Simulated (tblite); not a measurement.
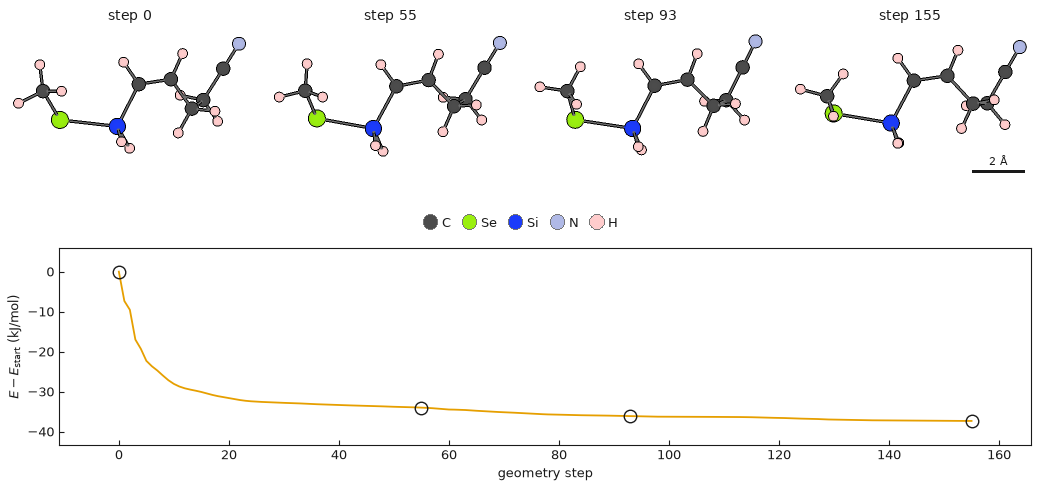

Frames of a relaxation of C6H11NSeSi, marked on the history of the run. A ball-and-stick model, seen at a tilt.

Theory: tblite 0.8.0, GFN2-xTB geometry optimisation, gas phase. 

**What happens along the run?**

The largest move after the best rigid fit is that of an H atom, 1.27 Å. Largest moves by element: H 1.27 Å, Si 0.43 Å, C 0.40 Å, N 0.39 Å, Se 0.37 Å. Near-neighbour distances that change, for instance: C–H 1.133 → 1.094 Å, C–Si 1.854 → 1.885 Å, C–H 1.107 → 1.087 Å, C–C 1.459 → 1.441 Å. Bond angles that change, for instance: C–Se–Si 106.9° → 97.6°, C–C–C 119.6° → 124.9°, C–C–H 114.0° → 108.8°. Among other motions, groups turn about C–Se by about 45°, C–Si by about 20°. The energy falls by 37.3 kJ/mol in 155 geometry steps. From step 0 to 55: an H atom moves most (0.33 Å), energy −34.0 kJ/mol. From step 55 to 93: an H atom moves most (0.57 Å), energy −2.15 kJ/mol. From step 93 to 155: an H atom moves most (0.53 Å), energy −1.18 kJ/mol.

```tsv
step	E − E(0), kJ/mol
0	0.00
1	-7.35
2	-9.54
3	-16.99
4	-19.31
5	-22.31
6	-23.65
7	-24.73
8	-25.97
9	-27.15
10	-28.07
18	-31.13
25	-32.51
33	-32.96
41	-33.40
48	-33.69
56	-34.06
63	-34.60
71	-35.22
79	-35.72
86	-35.93
94	-36.18
102	-36.29
109	-36.32
117	-36.48
124	-36.75
132	-37.05
140	-37.21
147	-37.30
155	-37.33
```

Cost: the GFN2-xTB geometry optimisation behind this (20 atoms in its input) took 3.3 s of wall time on one thread of Intel Xeon at 2.5 GHz, with a peak memory of 0.18 GiB. The host was shared, so the time is rough.
